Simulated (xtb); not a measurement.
# C5H6 (Bicyclo[2.1.0]pent-2-ene) at GFN2-xTB (hydrogen mass 4 u, md dump 20 fs, md temperature 400 K, md time 0.5 ps)

Wanted: an optimisation and a trajectory of C5H6 (Bicyclo[2.1.0]pent-2-ene). 

The calculation is run with xtb 6.7.1.

2 further runs of the same task are left out: 2 set aside as unsound or not needed.

### 1 The system as given

C5H6: 11 atoms, total charge 0, spin state singlet. As SMILES, `C1=CC2CC12`. The shape is that of a GFN2-xTB optimisation. The run starts from this shape.

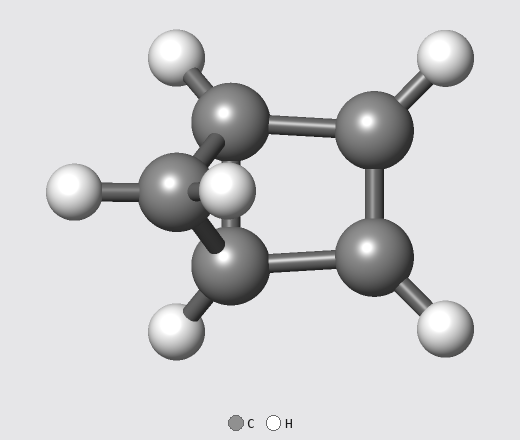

Viewed from a chosen angle; carbon grey, hydrogen white.

### 2 An optimisation and a trajectory at GFN2-xTB (hydrogen mass 4 u, md dump 20 fs, md temperature 400 K, md time 0.5 ps)

xcontrol reads:

```
$md
   temp=400
   time=0.5
   step=2
   dump=20
   hmass=4
   shake=2
$opt
   hessian=lindh
$end
```

geo.gen reads:

```
11 C
 C H
   1  1     -0.78606000      0.26667000     -1.05275000
   2  1     -0.83424000     -0.93334000     -0.47918000
   3  1      0.48359000     -0.74067000      0.24124000
   4  1      0.35915000      0.50214000      1.08205000
   5  1      0.53750000      0.62081000     -0.40806000
   6  2     -1.45068000      0.84125000     -1.66930000
   7  2     -1.55313000     -1.73000000     -0.44217000
   8  2      1.26235000     -1.46946000      0.37409000
   9  2     -0.59576000      0.75058000      1.52393000
  10  2      1.21115000      0.76155000      1.69710000
  11  2      1.36612000      1.13048000     -0.86695000
```

Command:

```sh
xtb geo.gen --chrg 0 --uhf 0 --omd --input xcontrol | tee geo.out
```

The log of the run:

```text
* xtb version 6.7.1
[...]
          :  # basis functions                  26          :
[...]
          :  # electrons                        26          :
[...]
          :  Hamiltonian                  GFN2-xTB          :
[...]
          :  net charge                          0          :
          :  unpaired electrons                  0          :
[...]
   *** convergence criteria satisfied after 10 iterations ***
[...]
   *** GEOMETRY OPTIMIZATION CONVERGED AFTER 1 ITERATIONS ***
[...]
   *** convergence criteria satisfied after 3 iterations ***
[...]
         ::                     SUMMARY                     ::
         :::::::::::::::::::::::::::::::::::::::::::::::::::::
         :: total energy             -13.653905824094 Eh    ::
         :: gradient norm              0.000817240964 Eh/a0 ::
         :: HOMO-LUMO gap              4.020459020907 eV    ::
         ::.................................................::
         :: SCC energy               -13.891457745796 Eh    ::
         :: -> isotropic ES            0.001281876502 Eh    ::
         :: -> anisotropic ES          0.002276477643 Eh    ::
         :: -> anisotropic XC          0.010409782939 Eh    ::
         :: -> dispersion             -0.005709828390 Eh    ::
         :: repulsion energy           0.237551921702 Eh    ::
         :: add. restraining           0.000000000000 Eh    ::
         :: total charge              -0.000000000000 e     ::
         :::::::::::::::::::::::::::::::::::::::::::::::::::::
[...]
        13        2.0000           -0.3662870              -9.9672 (HOMO)
        14                         -0.2185379              -5.9467 (LUMO)
[...]
     #   Z          covCN         q      C6AA      α(0)
     1   6 C        3.234    -0.039    28.081     8.600
     2   6 C        3.234    -0.039    28.085     8.601
     3   6 C        4.196    -0.031    21.047     6.516
     4   6 C        3.825    -0.052    21.484     6.596
     5   6 C        4.195    -0.031    21.046     6.515
     6   1 H        0.926     0.028     2.619     2.531
     7   1 H        0.926     0.028     2.619     2.531
     8   1 H        0.926     0.031     2.566     2.505
     9   1 H        0.926     0.038     2.474     2.460
    10   1 H        0.925     0.037     2.487     2.466
    11   1 H        0.926     0.031     2.568     2.506
[...]
     #   Z sym  total        # sym  WBO       # sym  WBO       # sym  WBO
 ---------------------------------------------------------------------------
     1   6 C    3.980 --     2 C    1.930     5 C    0.997     6 H    0.970
     2   6 C    3.980 --     1 C    1.930     3 C    0.997     7 H    0.970
     3   6 C    3.927 --     2 C    0.997     8 H    0.969     4 C    0.965
                             5 C    0.954
     4   6 C    3.966 --    10 H    0.979     9 H    0.978     5 C    0.965
                             3 C    0.965
     5   6 C    3.927 --     1 C    0.997    11 H    0.969     4 C    0.965
                             3 C    0.954
     6   1 H    0.999 --     1 C    0.970
     7   1 H    0.999 --     2 C    0.970
     8   1 H    0.999 --     3 C    0.969
     9   1 H    0.999 --     4 C    0.978
    10   1 H    0.999 --     4 C    0.979
[...]
molecular dipole:
                 x           y           z       tot (Debye)
 q only:        0.065       0.048       0.107
   full:        0.136       0.061       0.140       0.519
molecular quadrupole (traceless):
[...]
          | TOTAL ENERGY              -13.653905824094 Eh   |
          | GRADIENT NORM               0.000817240964 Eh/α |
          | HOMO-LUMO GAP               4.020459020907 eV   |
           -------------------------------------------------
[...]
```

Standard error:

```text
normal termination of xtb
```

Run time: 1.3 s. Hardware: 1 thread of Intel Xeon Platinum 8259CL at 2.50GHz (Skylake/Cascade Lake), shared host.

### 3 Results

Level: GFN2-xTB (hydrogen mass 4 u, md dump 20 fs, md temperature 400 K, md time 0.5 ps).

```
                          quantity         value
potential energy of the last frame  -13.64808 Eh
```
